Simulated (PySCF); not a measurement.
## Electronic structure of C3H9N3OSi2 in real space

```tsv
atom	x (Å)	y (Å)	z (Å)
N	0.3255	1.1853	2.3928
C	0.8838	1.0591	1.3978
C	1.5356	0.8035	0.1554
O	0.8663	1.3332	-0.9864
C	-0.5489	1.2755	-0.9380
Si	-1.2974	-0.4463	-0.5665
N	-2.2152	-0.2677	0.8728
N	0.0797	-1.5307	-0.5093
Si	1.7033	-1.0922	-0.1532
H	2.5209	1.2792	0.1670
H	-0.9214	2.0092	-0.2105
H	-0.8577	1.6203	-1.9253
H	-2.1819	-0.9564	-1.6101
H	-2.7450	-1.0437	1.2346
H	-1.8459	0.2835	1.6343
H	-0.0988	-2.5030	-0.7003
H	2.2077	-1.7647	1.0478
H	2.5807	-1.2378	-1.3145
```

Geometry: GFN2-xTB.

The calculation used PBE0/pcSseg-1, SCF density, gas phase, non-relativistic (PySCF 2.14.0).

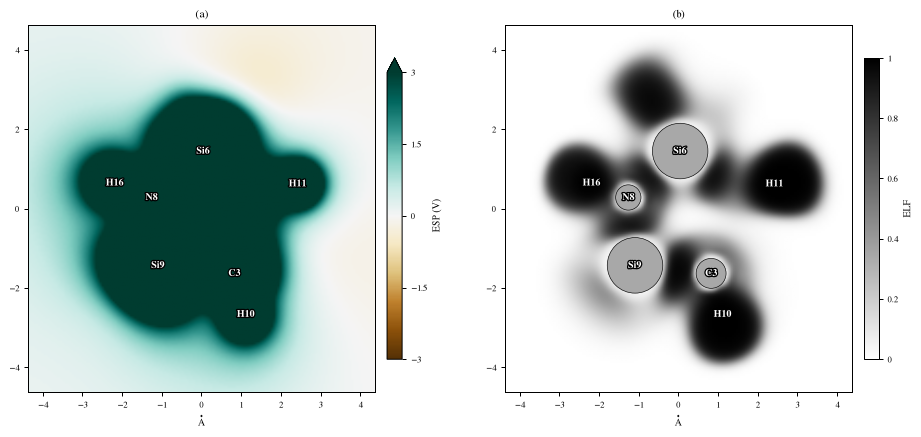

Figure 1. (a) electrostatic potential; (b) electron localisation function on the plane of atoms C3, Si9 and N8. Grey discs cover the atomic cores in the ELF map.

### Interpret the plot.

The section cuts through C, Si, N and H sites.
Si–N (1.72 Å): the ELF peaks at about 0.90 between the atoms; a shared but strongly polarised pair.
C–Si (1.93 Å): the ELF peaks at about 1 between the atoms, as expected for localised, covalent bonding.
N–H (1.01 Å): the ELF climbs to about 1 towards the hydrogen, as it does in any bond to H; a covalent bond by its length.
C–H (1.09 Å): the ELF climbs to about 1 towards the hydrogen; a covalent bond by its length.
In this plane, outside the dense part of the molecule, the potential is most negative (−0.4 V) near N7, which lies off the plane.

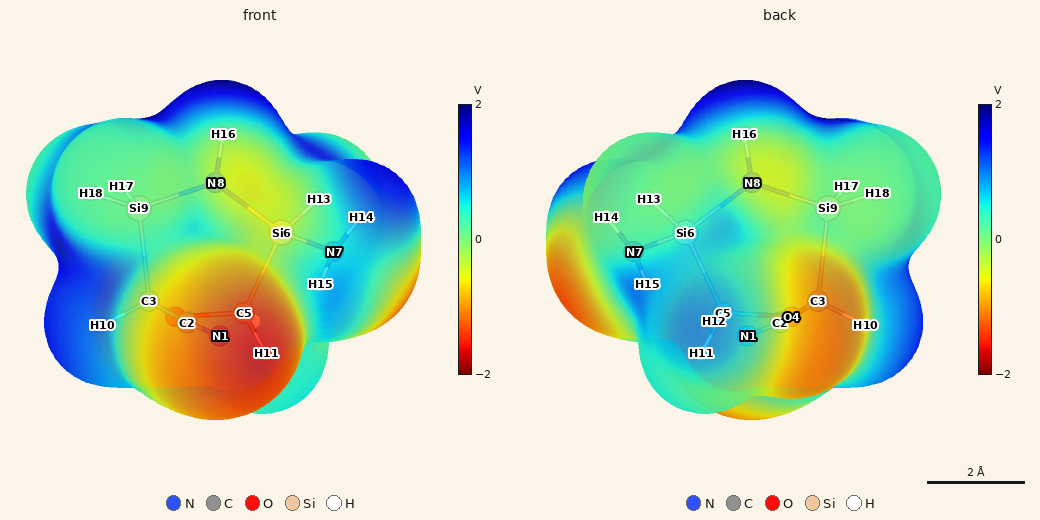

Figure 2. The molecular electrostatic potential painted on the density surface at 0.002 e/bohr³, seen from the front and from behind; red is negative and blue positive.

### Which sites attract a positive test charge, and which a negative one?

A positive charge is drawn to the negative regions and a negative charge to the positive ones. The most negative region (about −1.6 V) lies over N1, the most positive (about +1.9 V) over Si9 and H16. N1 is a likely acceptor of a hydrogen bond.

### How polar is the molecule by this calculation?

Its dipole moment is 2.71 D.

Run time: the PBE0/pcSseg-1 NMR shielding run behind this (18 atoms in its input) took 90 s on one thread of Arm Neoverse N1, with a peak memory of 1 GiB. The host was shared with other jobs.
